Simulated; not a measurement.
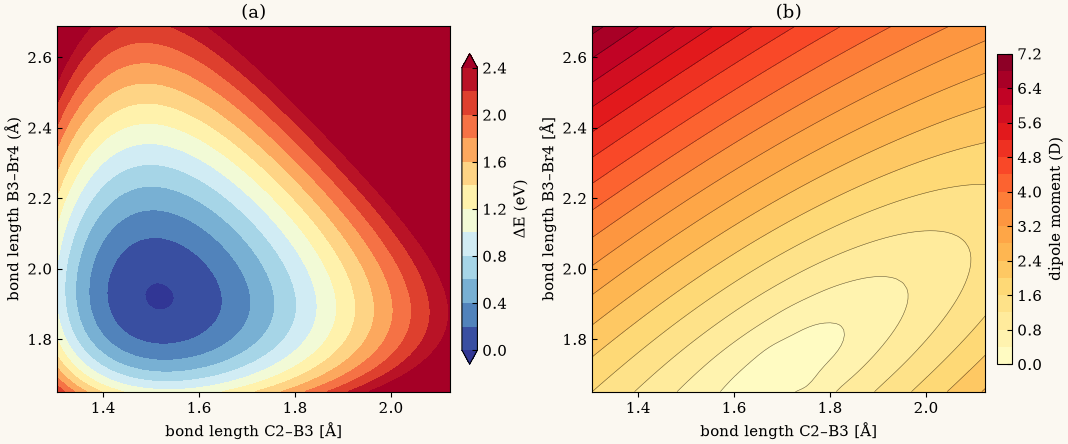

C2H2BBr, SMILES C#CBBr. First axis: bond length C2–B3. Second axis: bond length B3–Br4. Nothing is relaxed (all other coordinates rigid). The grid has 15 × 15 points. Points are written as (first, second). Energies are in eV, from the lowest grid point. Theory: RHF/def2-TZVP.

Panel (a) is the energy; panel (b) is the computed dipole moment, in D.

In the figure: filled contours, one colour for all values above the top of the scale. Between grid points the surface is interpolated.

**How does the dipole moment vary over the map, and what is it at the lowest grid point?**

Leaving out the highest fifth of the energies, it runs from 0.1 D at (1.714 Å, 1.725 Å) to 6.6 D at (1.363 Å, 2.688 Å). At the lowest grid point, (1.538 Å, 1.947 Å), it is 1.8 D.

Cost: the run behind this (6 atoms in its input) needed 27 min on one thread of Arm Neoverse N1. The host was shared with other jobs. The program was a development build.
